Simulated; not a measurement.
# Single-point calculation, with input and output: WS₂

- system: WS₂ (R-3m, 3 atoms in the cell)
- method: DFT, b3pw, plane waves, PAW

The structure was built on a prototype by a generator. The geometry comes from this level: r2scan-rvv10.

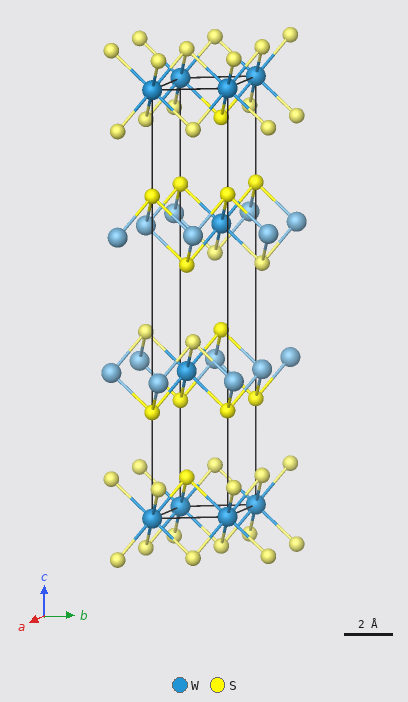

**Figure 1.** The structure (ball-and-stick view of the cell 3 times as large as that of the calculation, set on its symmetry axes, seen slightly off an axis; neighbours outside the cell are drawn fainter). Near neighbours in the crystal (not all of them lie inside the picture): W has 6 S at 2.42 Å; S has 3 W at 2.42 Å.

### The input
```yaml
crystal:
  lattice:
    - [1.5985959938, 0.9229498273, 6.0871025276]
    - [-1.5985959938, 0.9229498273, 6.0871025276]
    - [0.0, -1.8458996547, 6.0871025276]
  atoms:
    - { symbol: W, position: [0.0, 0.0, 0.0] }
    - { symbol: S, position: [0.2477300233, 0.2477300233, 0.2477300233] }
    - { symbol: S, position: [0.7522699767, 0.7522699767, 0.7522699767] }
kpoints:
  mp_grid: { grid: [6, 6, 6] }
hamiltonian:
  xc: b3pw
scf:
  occupations: { method: fermi_dirac, width: 0.02 }
  n_extra_bands: 4
output:
  forces: true
  stress: true
  eigenvalues: true
```

Machine: 4 CPU threads, shared host.

Launch command:
```bash
dft run input.yaml --threads 4 --pin off --max-ram 3686MiB --backend cpu --events-out ev --progress --plain --runs-dir out
```

### Log
```
Error: YAML parse error: error: line 13 column 7: hamiltonian.xc: unknown variant `b3pw`, expected one of `lda`, `lda-pw`, `pw92`, `pbe`, `pbesol`, `rpbe`, `revpbe`, `blyp`, `pbe0`, `revpbe0`, `b3lyp`, `b3lyp5`, `hse06`, `wpbeh`, `hiss`, `lc_wpbe`, `cam_b3lyp`, `hf`, `r2scan`, `r2scanh`, `r2scan0`, `r2scan50`
  --> <input>:13:7
   |
11 |   mp_grid: { grid: [6, 6, 6] }
12 | hamiltonian:
13 |   xc: b3pw
   |       ^ hamiltonian.xc: unknown variant `b3pw`, expected one of `lda`, `lda-pw`, `pw92`, `pbe`, `pbesol`, `rpbe`, `revpbe`, `blyp`, `pbe0`, `revpbe0`, `b3lyp`, `b3lyp5`, `hse06`, `wpbeh`, `hiss`, `lc_wpbe`, `cam_b3lyp`, `hf`, `r2scan`, `r2scanh`, `r2scan0`, `r2scan50`
14 | scf:
15 |   occupations: { method: fermi_dirac, width: 0.02 }
   |
```

### Outcome

- outcome: refused by the program
- space group (tolerance 0.01 Å): R-3m (166)

### Diagnosis

Some settings of this run were drawn to be unusual or wrong. The program refused the input: “YAML parse error: error: line 13 column 7: hamiltonian.xc: unknown variant `b3pw`, expected one of `lda`, `lda-pw`, `pw92`, `pbe`, `pbesol`, `rpbe`, `revpbe`, `blyp`, `pbe0`, `revpbe0`, `b3lyp`, `b3lyp5`, `hse06`, `wpbeh`, `hiss`, `lc_wpbe`, `cam_b3lyp`, `hf`, `r2scan`, `r2scanh`, `r2scan0`, `r2scan50` --> …”

The run behind this (3 atoms in its input) lasted 0.03 s of wall time on 4 threads (processor not recorded). The program was a development build.
